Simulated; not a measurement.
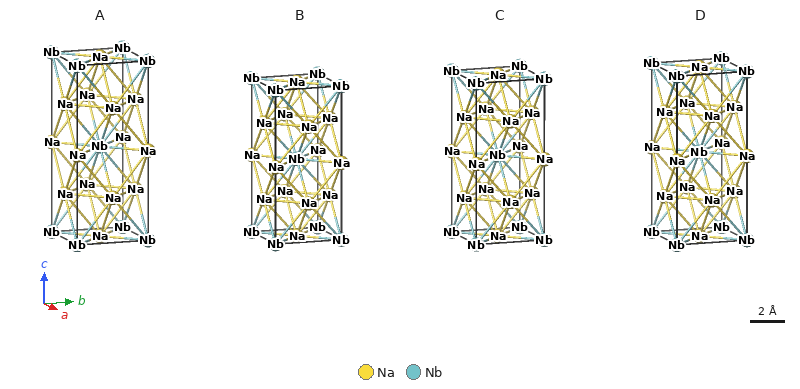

4 geometries from one relaxation of a crystal of Na3Nb (built on the TiAl3 (D0_22)_139 type) (coarse preliminary run), in shuffled order. The picture is a ball-and-stick view of the conventional cell (2 times the calculation's cell), seen slightly off an axis. Lengths and directions refer to the drawn axes.

Case: TiAl3 (D0_22) type (I4/mmm, No. 139).

The calculation used DFT PBE, scalar-relativistic, plane waves, PAW. Set-up: plane-wave cutoff 420 eV; k-point mesh 6 × 6 × 6; occupations gaussian; smearing width 0.1 eV; no spin polarisation; cell and atoms relaxed; force threshold 0.04 eV/Å; at most 70 steps.

Put them in the order of the run, from the start to the converged end.

B, C, D, A. They are steps 0, 1, 2, 7, at +0.892 eV per cell of the calculation, +0.346 eV per cell of the calculation, +88.9 meV per cell of the calculation relative to the last. The energy falls by 0.892 eV per cell of the calculation in 5 accepted moves (7 points after the start). All forces vanish by symmetry, so only the cell relaxes. Pressure: 12.36 GPa at the start and 0.19 GPa at the end. The SCF was repeated twice at an unchanged geometry on a basis and grid sized afresh for the cell, which shifted the energy by 17.6 meV per cell of the calculation at most. The atoms keep their places relative to the cell (all moves are under 0.005 Å). The drawn cell changes as follows: a = b 4.124 → 4.435 Å (+7.5 %), c 9.212 → 10.751 Å (+16.7 %); the volume changes by +34.9 %. Some distances before and after: Na–Nb 3.091 → 3.484 Å, Na–Na 3.091 → 3.484 Å, Na–Nb 2.916 → 3.136 Å, Na–Na 2.916 → 3.136 Å. The space group stays I4/mmm (No. 139).

Time and hardware: the PBE cell relaxation behind this (4 atoms in its input) took 14 s on one thread of Intel Xeon 6975P-C (Granite Rapids), with a peak memory of 0.48 GiB. Launch command: `dft run input.yaml --threads 1 --pin off --max-ram 2560MiB --backend cpu --events-out ev --progress --plain --runs-dir out`. The host was shared with other jobs. The program was a development build.
